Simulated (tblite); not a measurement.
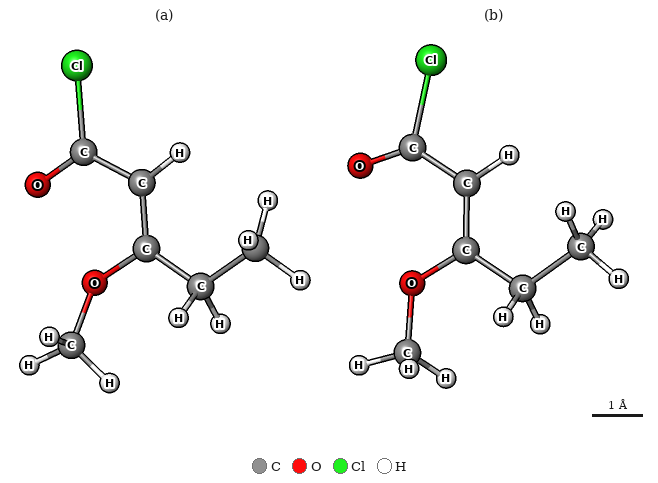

The structure of C6H9ClO2 before (left) and after (right) a relaxation, at one scale.

The picture is a ball-and-stick view, seen from a free direction.

All numbers below come from GFN2-xTB geometry optimisation, gas phase (tblite). 

### Describe what moved and what it gained.

The largest move after the best rigid fit is that of an H atom, 0.89 Å. Largest moves by element: H 0.89 Å, Cl 0.52 Å, O 0.43 Å, C 0.22 Å. Among the contacts that change: C–O 1.261 → 1.189 Å, C–C 1.447 → 1.502 Å, C–O 1.389 → 1.335 Å, C–Cl 1.751 → 1.804 Å. Among the angles between lasting bonds that change: C–C–Cl 119.4° → 110.2°, O–C–H 113.8° → 105.1°, C–C–O 123.5° → 131.5°. Among other motions, groups turn about C–O by about 35°, C–C by about 35°. After 89 geometry steps the energy has fallen by 0.874 eV. Cost: 0.57 s on 1 thread of Arm Neoverse V2 (shared host).
